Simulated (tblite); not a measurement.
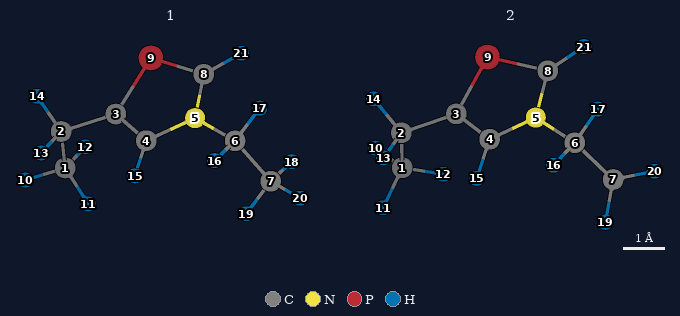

Two geometries of C7H12NP, drawn at one scale. One is the start of a relaxation, the other its converged end. A ball-and-stick model, seen at a tilt.

These are results of tblite 0.8.0, GFN2-xTB geometry optimisation, gas phase, not measurements. 

Question: Which geometry has the lower energy?

Answer: Structure 1 is the relaxed one. The atom that moves furthest after the best rigid fit is H11 (1.13 Å). Largest moves by element: H 1.13 Å, C 0.19 Å, P 0.15 Å, N 0.05 Å. Near-neighbour distances that change, for instance: C8–P9 1.861 → 1.715 Å, C3–P9 1.684 → 1.771 Å, C4–N5 1.301 → 1.356 Å, C2–H13 1.146 → 1.093 Å. Bond angles that change, for instance: N5–C8–P9 102.9° → 114.2°, N5–C8–H21 128.7° → 119.1°, C3–C4–H15 119.4° → 126.7°. Among other motions, torsion angles change about C1–C2 by about 60°, C6–C7 by about 50°. Over 130 geometry steps the energy falls by 117.5 kJ/mol.

The GFN2-xTB geometry optimisation behind this (21 atoms in its input) needed 1.7 s of wall time on one thread of Arm Neoverse N1, with a peak memory of 0.18 GiB. The host was shared with other jobs, which can slow a run.
